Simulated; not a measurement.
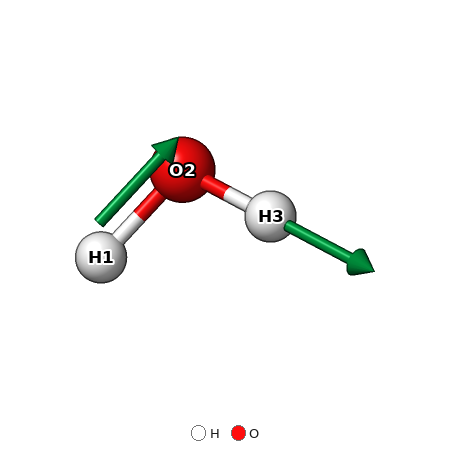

The arrows show one normal mode. Harmonic vibrations computed with RKS PBE0-D4/def2-TZVP at a stationary point of the same level.

What kind of motion is it?

Mostly out-of-phase stretching of 2 O–H bonds.

At what wavenumber does it lie?

3959 cm⁻¹; it is mode 3 of 3 counted from the lowest.

A run of the PBE0-D4/def2-TZVP vibrational analysis behind this (3 atoms in its input) took 0.7 s of wall time on 8 threads of Arm Neoverse N1. The host was shared, and the program was a development build.
